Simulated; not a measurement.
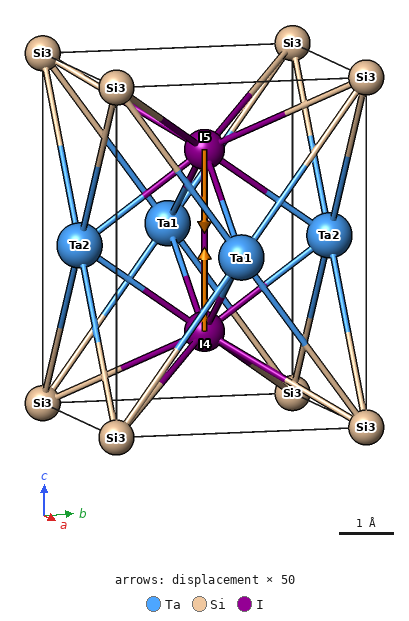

This is a relaxation of solid Ta2SiI2 (a generated structure, set up in P4/mmm) (coarse preliminary run). The starting structure is drawn; orange arrows show the displacements (the part carried along by the change of the cell is left out), magnified 50 times.

Style: ball-and-stick. Shown: the cell of the calculation, slightly off an axis.

The calculation used an electronic-structure code, DFT PBE, scalar-relativistic, plane waves, PAW. Settings: plane-wave cutoff 420 eV; k-point mesh 4 × 4 × 4; occupations gaussian; smearing width 0.1 eV; no spin polarisation; cell and atoms relaxed; force threshold 0.04 eV/Å; at most 70 steps.

### What did the optimiser do to the structure, and how much energy did it gain?

Over 13 accepted moves (15 points after the start) the energy falls by 616 meV per atom. The largest force component goes from 1.3 to 0.019 eV/Å. The pressure goes from −9.20 to −0.25 GPa. The SCF was repeated twice at an unchanged geometry on a basis and grid sized afresh for the cell, which shifted the energy by 15.7 meV per atom at most. The largest moves relative to the cell, 0.032 Å, are those of I4 and I5. I5 goes along −c. Ta and Si stay in place. The drawn cell changes as follows: a = b 4.832 → 3.850 Å (−20.3 %), c 6.555 → 8.821 Å (+34.6 %); the volume changes by −14.6 %. Near-neighbour distances that change, for instance: I4–I5 3.146 → 4.298 Å, I4–I5 (another image) 3.408 → 4.523 Å, Ta1–Si3 4.072 → 4.812 Å, Ta1–Ta2 3.417 → 2.722 Å. New near contacts form: Ta1–Ta2 (3.42 → 2.72 Å). Among the angles between lasting bonds that change: I4–Ta1–I4 109.6° → 80.8°, Ta1–I4–Ta1 109.6° → 80.8°, I4–Ta1–I5 70.4° → 99.2°. The space group stays P4/mmm (No. 123).

The PBE cell relaxation behind this (5 atoms in its input) took 98 s of wall time on one thread of Arm Neoverse V2, with a peak memory of 0.44 GiB. Command: `dft run input.yaml --threads 1 --pin off --max-ram 2560MiB --backend cpu --events-out ev --progress --plain --runs-dir out`. The host was shared with other jobs. The program was a development build.
